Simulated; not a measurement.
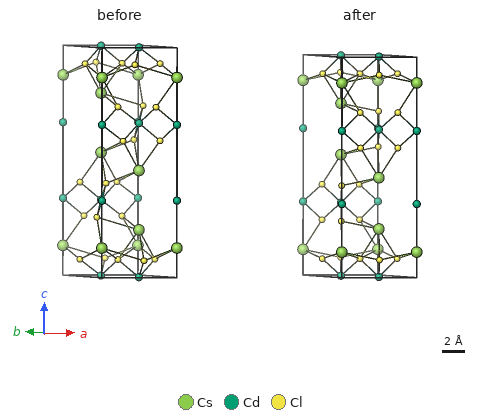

The structure of solid CsCdCl₃ (built on the CoNiO3-2 type type) before (left) and after (right) a relaxation, at one scale.

The picture is a ball-and-stick view of the conventional cell (3 times the calculation's cell), seen from a free direction. Lengths and directions refer to the drawn axes.

All numbers below come from DFT, r2SCAN+rVV10, plane waves, PAW. (plane-wave cutoff 500 eV; k-point mesh 4 × 4 × 4; occupations fermi dirac; smearing width 0.03 eV; no spin polarisation; cell and atoms relaxed; force threshold 0.01 eV/Å; at most 120 steps)

What changed between the two?

Answer. The run was cut off at its time limit before the relaxation converged, so the last structure is only a point on the way. The largest moves relative to the cell, 0.44 Å, are those of Cl atoms. Largest moves by element: Cl 0.44 Å, Cs 0.27 Å, Cd 0.02 Å. The drawn cell changes as follows: a 7.101 → 7.087 Å (−0.2 %), b 7.104 → 7.087 Å (−0.2 %), c 21.775 → 20.878 Å (−4.1 %); the volume changes by −4.5 %. Among the contacts that change: Cl–Cs 4.166 → 3.638 Å, Cl–Cs 3.341 → 3.606 Å, Cl–Cs 3.519 → 3.507 Å, Cd–Cl 2.634 → 2.644 Å. Among the angles between lasting bonds that change: Cl–Cd–Cl 115.9° → 133.9°, Cl–Cd–Cl 151.6° → 135.2°, Cl–Cd–Cl 151.5° → 135.3°. The space group (tolerance 0.01 Å) goes from P-1 (No. 2) to R-3 (No. 148). Over 8 geometry steps the energy falls by 57.5 meV per cell of the calculation. The largest force component goes from 0.084 to 0.0082 eV/Å. Pressure: 0.34 GPa at the start and 0.01 GPa at the end. Cost: 7.6 min on 4 threads of Intel(R) Xeon(R) Processor @ 2.70GHz (shared host), peak memory 2.3 GiB.
